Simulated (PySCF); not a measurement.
# C₄H₄N₂O: a tour of settings

Which settings matter for C₄H₄N₂O (`O=Cn1ccnc1`), and how do bad ones show?

Computed with PySCF 2.14.0, with density-fitted response routines of our own, on a single molecule, in the gas phase or a continuum. Atoms count from 0, in the outputs and in this text.

### Step 1. The molecule as given

11 atoms, charge 0, multiplicity 1; geometry from: GFN2-xTB.

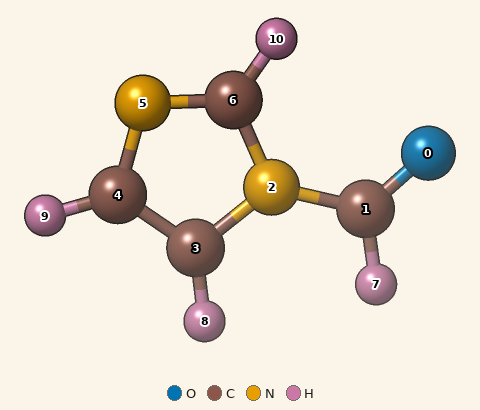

As it starts; oxygen blue, carbon brown, nitrogen amber, hydrogen pink, atoms numbered.

### Step 2. Indirect couplings: OPBE/6-31G-J

Job settings and geometry (Å):

```
{"job": {"kind": "j", "xc": "OPBE", "basis": "6-31G-J", "scf": {"guess": "vsap"}}, "charge": 0, "multiplicity": 1}
O     -2.516200     0.918975    -0.295414
C     -1.688357     0.113677    -0.603367
N     -0.405547     0.082500    -0.102947
C      0.597893    -0.816974    -0.414583
C      1.674290    -0.449528     0.322856
N      1.373285     0.651387     1.084315
C      0.147809     0.947744     0.819834
H     -1.862535    -0.700595    -1.329789
H      0.446492    -1.611283    -1.115738
H      2.648816    -0.891883     0.366765
H     -0.410522     1.758650     1.242104
```

With the program's defaults for keys left out, this is: OPBE/6-31G-J indirect spin-spin coupling, non-relativistic, gas phase.

Command:

```console
OMP_NUM_THREADS=1 python probes_run.py task.json out
```

This one command runs all jobs of the session in turn.

Log:

```text
final grid: 99512 points
cycle   1  E = -337.6516915450  dE =  8.656e-01  |g| = 2.446e+00  |ddm| = 5.394e+00
cycle   2  E = -324.8100632723  dE =  1.284e+01  |g| = 6.087e+00  |ddm| = 9.023e+00
cycle   3  E = -336.6390305089  dE = -1.183e+01  |g| = 2.697e+00  |ddm| = 7.792e+00
cycle   4  E = -338.8086676361  dE = -2.170e+00  |g| = 1.450e+00  |ddm| = 3.387e+00
cycle   5  E = -339.1928784726  dE = -3.842e-01  |g| = 8.335e-01  |ddm| = 2.077e+00
cycle   6  E = -339.3290032932  dE = -1.361e-01  |g| = 1.988e-01  |ddm| = 8.316e-01
cycle   7  E = -339.3346050261  dE = -5.602e-03  |g| = 1.610e-01  |ddm| = 3.309e-01
cycle   8  E = -339.3412986117  dE = -6.694e-03  |g| = 3.039e-02  |ddm| = 1.972e-01
cycle   9  E = -339.3414601559  dE = -1.615e-04  |g| = 2.148e-02  |ddm| = 5.286e-02
cycle  10  E = -339.3415584683  dE = -9.831e-05  |g| = 4.936e-03  |ddm| = 2.154e-02
cycle  11  E = -339.3415635397  dE = -5.071e-06  |g| = 2.123e-03  |ddm| = 6.385e-03
cycle  12  E = -339.3415646321  dE = -1.092e-06  |g| = 2.878e-04  |ddm| = 2.293e-03
cycle  13  E = -339.3415646506  dE = -1.851e-08  |g| = 3.673e-05  |ddm| = 4.238e-04
cycle  14  E = -339.3415646508  dE = -1.550e-10  |g| = 2.684e-05  |ddm| = 6.303e-05
converged SCF energy = -339.3415646508

Indirect spin-spin couplings (Hz)
  i      j    bonds     total        FC       PSO       DSO        SD
  0 O    1 C    1     49.058    34.007    15.170    -0.120         -
  0 O    2 N    2     -2.521    -0.374    -2.319    -0.008     0.179
  0 O    3 C    3      0.687     0.707    -0.079     0.059         -
  0 O    5 N    4      0.962     0.017     0.585    -0.018     0.377
  0 O    6 C    3     -0.944    -0.518    -0.420    -0.006         -
  0 O    7 H    2     -3.685    -6.439     2.396     0.358         -
  0 O    8 H    4      0.285     0.044     0.043     0.197         -
  1 C    2 N    1     -5.687    -7.744     2.321    -0.149    -0.115
  1 C    3 C    2      5.347     5.552    -0.193    -0.012         -
  1 C    4 C    3      4.399     4.320     0.169    -0.090         -
  1 C    5 N    3      0.075     0.797    -0.555     0.041    -0.207
  1 C    6 C    2      1.304     1.121     0.195    -0.013         -
  1 C    7 H    1    181.970   180.836    -0.144     1.278         -
  1 C    8 H    3      1.954     2.025    -0.136     0.065         -
  1 C    9 H    4      0.261     0.495     0.150    -0.384         -
  1 C   10 H    3      0.231     0.490    -0.211    -0.048         -
  2 N    3 C    1    -12.020   -14.142     2.349    -0.138    -0.088
  2 N    4 C    2     -6.875    -6.604     0.004    -0.015    -0.260
  2 N    5 N    2     -2.779    -2.115    -0.678     0.000     0.014
  2 N    6 C    1     -1.875    -4.401     2.885    -0.147    -0.213
  2 N    7 H    2    -16.565   -16.964     0.386    -0.000     0.013
  2 N    8 H    2     -4.604    -5.025     0.345     0.080    -0.003
  2 N    9 H    3     -2.667    -2.878    -0.012     0.219     0.003
  2 N   10 H    2     -8.713    -9.214     0.412     0.072     0.017
  3 C    4 C    1     57.521    64.648    -7.402     0.275         -
  3 C    5 N    2      2.240     1.708     0.249     0.008     0.275
  3 C    6 C    2     10.648    10.787    -0.146     0.007         -
  3 C    7 H    3      0.311     0.367    -0.206     0.150         -
  3 C    8 H    1    171.298   169.889     0.294     1.115         -
  3 C    9 H    2     16.908    18.184    -0.834    -0.442         -
  3 C   10 H    3      1.597     2.173     0.061    -0.637         -
  4 C    5 N    1     12.572     9.522     3.463    -0.109    -0.304
  4 C    6 C    2     -2.780    -2.730    -0.046    -0.004         -
  4 C    7 H    4      0.347     0.486     0.170    -0.310         -
  4 C    8 H    2      7.224     8.572    -0.877    -0.471         -
  4 C    9 H    1    177.566   176.314     0.202     1.051         -
  4 C   10 H    3     12.253    12.847     0.073    -0.667         -
  5 N    6 C    1     10.151     5.474     5.821    -0.113    -1.032
  5 N    7 H    4      0.277     0.177    -0.096     0.171     0.025
  5 N    8 H    3     -0.197    -0.605     0.125     0.252     0.031
  5 N    9 H    2    -10.544   -11.325     0.628     0.130     0.024
  5 N   10 H    2    -13.038   -14.045     0.795     0.187     0.025
  6 C    7 H    3      3.001     3.346     0.158    -0.504         -
  6 C    8 H    3      5.426     5.981     0.064    -0.619         -
  6 C    9 H    3     11.352    11.870     0.147    -0.665         -
  6 C   10 H    1    201.058   199.704     0.112     1.242         -
  7 H    8 H    4      0.651    -0.306    -0.600     1.556         -
  7 H    9 H    5     -0.773    -0.046     0.473    -1.200         -
  7 H   10 H    4     -1.743    -0.470     0.697    -1.970         -
  8 H    9 H    3      1.656     2.537     0.350    -1.231         -
  8 H   10 H    4     -0.321     1.259     0.803    -2.382         -
  9 H   10 H    4     -1.424     0.189     0.766    -2.379         -
```

It took 13 s on 1 thread of Arm Neoverse V2, shared host.

Couplings of 1 Hz or more over one to four bonds, nine at most for each number (isotopes 13C, 1H, 15N, 17O):

| pair | bonds | J (Hz) | Fermi contact (Hz) | dihedral (°) |
| --- | --- | --- | --- | --- |
| C6–H10 | 1 | 201.1 | 199.7 | – |
| C1–H7 | 1 | 182.0 | 180.8 | – |
| C4–H9 | 1 | 177.6 | 176.3 | – |
| C3–H8 | 1 | 171.3 | 169.9 | – |
| C3–C4 | 1 | 57.5 | 64.6 | – |
| O0–C1 | 1 | 49.1 | 34.0 | – |
| C4–N5 | 1 | 12.6 | 9.5 | – |
| N2–C3 | 1 | -12.0 | -14.1 | – |
| N5–C6 | 1 | 10.2 | 5.5 | – |
| C3–H9 | 2 | 16.9 | 18.2 | – |
| N2–H7 | 2 | -16.6 | -17.0 | – |
| N5–H10 | 2 | -13.0 | -14.0 | – |
| C3–C6 | 2 | 10.6 | 10.8 | – |
| N5–H9 | 2 | -10.5 | -11.3 | – |
| N2–H10 | 2 | -8.7 | -9.2 | – |
| C4–H8 | 2 | 7.2 | 8.6 | – |
| N2–C4 | 2 | -6.9 | -6.6 | – |
| C1–C3 | 2 | 5.3 | 5.6 | – |
| C4–H10 | 3 | 12.3 | 12.8 | -180 |
| C6–H9 | 3 | 11.4 | 11.9 | 180 |
| C6–H8 | 3 | 5.4 | 6.0 | -180 |
| C1–C4 | 3 | 4.4 | 4.3 | -180 |
| C6–H7 | 3 | 3.0 | 3.3 | -180 |
| N2–H9 | 3 | -2.7 | -2.9 | -180 |
| C1–H8 | 3 | 2.0 | 2.0 | 0 |
| H8–H9 | 3 | 1.7 | 2.5 | 0 |
| C3–H10 | 3 | 1.6 | 2.2 | 180 |
| H7–H10 | 4 | -1.7 | -0.5 | – |
| H9–H10 | 4 | -1.4 | 0.2 | – |

The spin-dipole term was solved for some atoms only; pairs without it lack that part.

The response was solved for the nuclei of C, H, N alone, so couplings that need other nuclei can be missing.

Quadrupole couplings from the field gradients of the same density:

| atom | isotope | eQq/h (MHz) | η |
| --- | --- | --- | --- |
| O0 | 17O | 11.5 | 0.16 |
| N5 | 14N | -4.488 | 0.00 |
| N2 | 14N | -2.687 | 0.19 |

### Step 3. Shielding tensors: PW91/cc-pVDZ in chloroform

Same as in step 2 but for these lines:

```diff
@@ -1,2 +1,2 @@
-{"job": {"kind": "j", "xc": "OPBE", "basis": "6-31G-J", "scf": {"guess": "vsap"}}, "charge": 0, "multiplicity": 1}
+{"job": {"kind": "nmr", "xc": "PW91", "basis": "cc-pVDZ", "solvent": "chloroform", "pop": true, "grid": 3}, "charge": 0, "multiplicity": 1}
 O     -2.516200     0.918975    -0.295414
```

With the program's defaults for keys left out, this is: GIAO PW91/cc-pVDZ NMR shielding, non-relativistic, IEF-PCM chloroform.

Log:

```text
coarse grid: 10040 points
cycle   1  E = -339.2681135772  dE =  1.396e+00  |g| = 9.120e-01  |ddm| = 7.096e+00
cycle   2  E = -338.1397963215  dE =  1.128e+00  |g| = 2.443e+00  |ddm| = 3.973e+00
cycle   3  E = -339.4245463394  dE = -1.285e+00  |g| = 2.403e-01  |ddm| = 2.996e+00
cycle   4  E = -339.4348391996  dE = -1.029e-02  |g| = 1.418e-01  |ddm| = 5.962e-01
cycle   5  E = -339.4389027842  dE = -4.064e-03  |g| = 5.165e-02  |ddm| = 2.372e-01
cycle   6  E = -339.4395129153  dE = -6.101e-04  |g| = 1.420e-02  |ddm| = 9.300e-02
cycle   7  E = -339.4395552117  dE = -4.230e-05  |g| = 4.913e-03  |ddm| = 2.347e-02
cycle   8  E = -339.4395601580  dE = -4.946e-06  |g| = 1.207e-03  |ddm| = 7.187e-03
final grid: 137592 points
cycle   9  E = -339.4596359217  dE = -5.288e-06  |g| = 1.415e-02  |ddm| = 6.831e-02
cycle  10  E = -339.4594023296  dE =  2.336e-04  |g| = 3.630e-02  |ddm| = 6.431e-02
cycle  11  E = -339.4596775949  dE = -2.753e-04  |g| = 4.268e-03  |ddm| = 4.458e-02
cycle  12  E = -339.4596814653  dE = -3.870e-06  |g| = 9.858e-04  |ddm| = 7.069e-03
cycle  13  E = -339.4596816898  dE = -2.246e-07  |g| = 3.197e-04  |ddm| = 1.628e-03
cycle  14  E = -339.4596817122  dE = -2.242e-08  |g| = 8.797e-05  |ddm| = 4.442e-04
cycle  15  E = -339.4596817140  dE = -1.733e-09  |g| = 1.215e-05  |ddm| = 1.430e-04
cycle  16  E = -339.4596817140  dE = -2.728e-11  |g| = 5.792e-06  |ddm| = 2.332e-05
converged SCF energy = -339.4596817140

GIAO shielding tensors (ppm)
atom      isotropic    diamagn.    paramagn.     s11        s22        s33       span
  0 O     -111.408     398.352    -509.761   -463.806   -217.583    347.165    810.971
  1 C       44.389     254.603    -210.214    -46.158     79.801     99.524    145.682
  2 N       41.413     319.214    -277.802    -56.379     37.423    143.195    199.573
  3 C       78.749     258.165    -179.416      5.235     81.855    149.155    143.920
  4 C       66.977     258.510    -191.533     -3.533     65.153    139.312    142.845
  5 N       -7.741     333.946    -341.687   -202.360    -74.986    254.123    456.483
  6 C       67.255     260.315    -193.060     -5.469     74.757    132.478    137.948
  7 H       22.473      29.029      -6.556     17.557     24.252     25.608      8.051
  8 H       24.599      33.042      -8.443     23.073     24.718     26.007      2.934
  9 H       24.497      31.718      -7.221     22.240     24.499     26.751      4.511
 10 H       23.644      32.705      -9.061     19.889     25.005     26.038      6.150
```

Run time: 13 s. Hardware: 1 thread of Arm Neoverse V2, shared host.

No reference compound was run at this level, so shieldings alone are listed.

| atoms | environment | σ (ppm) |
| --- | --- | --- |
| C1 | amide carbonyl carbon | 44.4 |
| C4 | aromatic CH next to a ring nitrogen | 67.0 |
| C6 | aromatic CH between two ring heteroatoms | 67.3 |
| C3 | aromatic CH next to a ring nitrogen | 78.7 |
| H7 | hydrogen on an amide carbonyl carbon | 22.47 |
| H10 | hydrogen on an aromatic CH between two ring heteroatoms | 23.64 |
| H9 | hydrogen on an aromatic CH next to a ring nitrogen | 24.50 |
| H8 | hydrogen on an aromatic CH next to a ring nitrogen | 24.60 |
| O0 | amide-type carbonyl oxygen | -111.4 |
| N5 | pyridine-type nitrogen of an azole | -7.7 |
| N2 | pyrrole-type ring nitrogen | 41.4 |

Charges from the same density, by scheme (e):

| atoms | Mulliken | IAO | Hirshfeld | ESP fit |
| --- | --- | --- | --- | --- |
| O0 | -0.19 | -0.39 | -0.22 | -0.40 |
| C1 | 0.20 | 0.30 | 0.16 | 0.27 |
| N2 | -0.10 | -0.08 | 0.02 | 0.22 |
| C3 | 0.05 | -0.13 | -0.02 | -0.52 |
| C4 | 0.02 | -0.09 | -0.03 | 0.25 |
| N5 | -0.20 | -0.30 | -0.19 | -0.54 |
| C6 | 0.16 | 0.03 | 0.04 | 0.19 |

IAO charges:

| atom | value (e) |
| --- | --- |
| O0 | -0.39 |
| C1 | 0.30 |
| N2 | -0.08 |
| C3 | -0.13 |
| C4 | -0.09 |
| N5 | -0.30 |
| C6 | 0.03 |
| H7 | 0.13 |
| H8 | 0.18 |
| H9 | 0.17 |
| H10 | 0.18 |

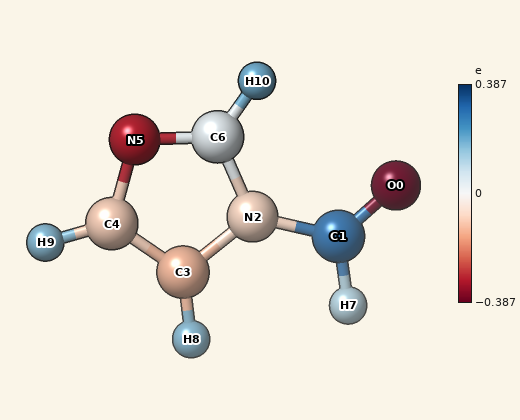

IAO charges, as colours on the atoms.

Mayer bond orders: O0–C1 2.18, C1–N2 1.10, N2–C3 1.16, C3–C4 1.62, C4–N5 1.35, N5–C6 1.74, C6–N2 1.15.

Ring of atoms N2, C3, C4, N5, C6: NICS(0) -9.1, NICS(1) -9.3, NICS(1)zz -24.4 ppm (means of both faces).

(Continued in part 2 of 2.)
